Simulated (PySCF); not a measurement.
## Excited-state calculation of SnNH3F

System: SnNH3F, multiplicity 2, SMILES [NH2][SnH][F].
Method: TDA (SCAN0)/ANO-RCC-MB, UKS, sfX2C (PySCF 2.14.0).

The geometry comes from this level: PBE0-D4/def2-TZVP.

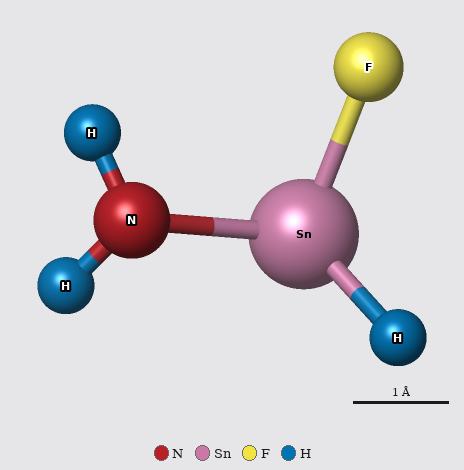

*The structure (ball-and-stick view, seen on its broad side). Sticks mark near contacts.*

Bond lengths as drawn: F–Sn 1.94 Å, H–N 1.01 Å, H–Sn 1.75 Å and N–Sn 2.03 Å.

## Input file (input.py)
```python
from pyscf import gto, dft, tdscf

system = gto.Mole()
system.atom = [
    ('N', (-0.572300, 0.218600, -0.844500)),
    ('Sn', (0.196000, -0.531800, 0.883000)),
    ('F', (2.076100, -0.368700, 0.452600)),
    ('H', (-0.046400, -0.061900, -1.664800)),
    ('H', (-1.552900, 0.032100, -1.016500)),
    ('H', (-0.058500, 0.647800, 2.143900)),
]
system.max_memory = 1860
system.verbose = 3
system.spin = 1
system.basis = 'ano-rcc-mb'
system.build()

myscf = dft.UKS(system)
myscf.xc = 'scan0'
myscf = myscf.sfx2c1e()
myscf.max_cycle = 100
myscf.kernel()

etot = myscf.e_tot
print(f'total energy: {etot:.8f} hartree')

td = myscf.TDA()
td.nstates = 3
td.kernel()
td.analyze()
roots = td.e * 27.211386
osc = td.oscillator_strength()
print('state   eV      nm      f')
for i, (w, f) in enumerate(zip(roots, osc), 1):
    print('%3d %9.4f %8.1f %9.5f' % (i, w, 1239.842 / w, f))
```

Launched with:
```bash
OMP_NUM_THREADS=1 python input.py
```

## Output
```
WARN: HOMO -0.200569043880766 >= LUMO -0.200569043880789

converged SCF energy = -6333.09945067137  <S^2> = 0.76188671  2S+1 = 2.0118516
total energy: -6333.09945067 hartree
Excitation energies (eV)
[3.19491205 3.82853816 4.3592692 ]

** Excitation energies and oscillator strengths **
state   eV      nm      f
  1    3.1949    388.1   0.08801
  2    3.8285    323.8   0.00951
  3    4.3593    284.4   0.02149
```

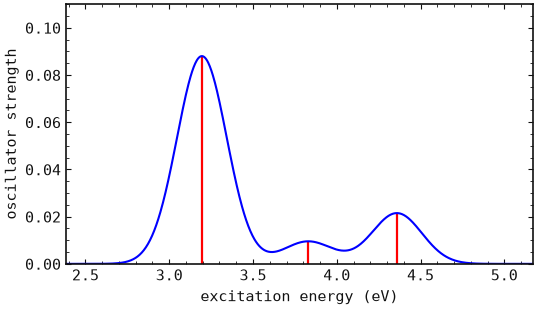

*Computed excitations as sticks (degenerate states added up, dark ones marked on the axis), with a Gaussian envelope of 0.35 eV full width at half maximum, scaled to the tallest.*

Of the 3 states the lowest lies at 3.19 eV (f = 0.088); the strongest line is at 3.19 eV, or 388 nm (f = 0.088).

## Key numbers

| quantity | value |
| --- | --- |
| outcome | converged |
| total energy | −6333.099451 hartree |
| basis functions | 40 |
| ⟨S²⟩ | 0.762 |
| dipole moment | 3.44 D |
| lowest excitation | 3.19 eV |
| hardware | 1 thread of Arm Neoverse V1, 24 GiB of memory available, shared host |
| wall time | 83 s |
| peak memory | 0.38 GiB |
